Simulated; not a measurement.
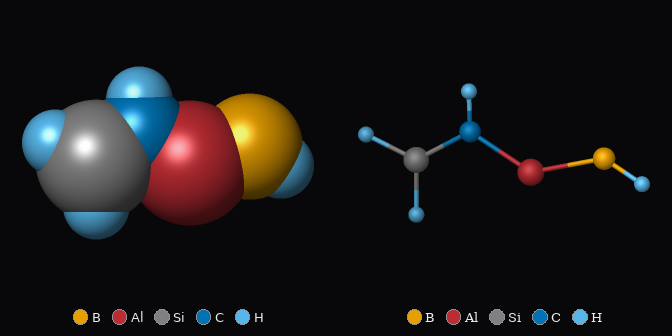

The same structure drawn twice, from different directions.

The geometry was computed by an optimisation with PBE0-D4/def2-TZVP. No frequency run is at hand to confirm it as a minimum.

### Count the atoms of each element.

CH4AlBSi, 8 atoms: 1 carbon, 4 hydrogen, 1 aluminium, 1 boron and 1 silicon.

### How many sets of symmetry-equivalent atoms are there?

8: 1 B, 1 Al, 1 Si, 1 C, 1 H, 1 H, 1 H, 1 H.

The PBE0-D4/def2-TZVP run behind this (8 atoms in its input) needed 42 s (wall time) on 2 threads of Arm Neoverse V1. The host was shared with other jobs. The program was a development build.
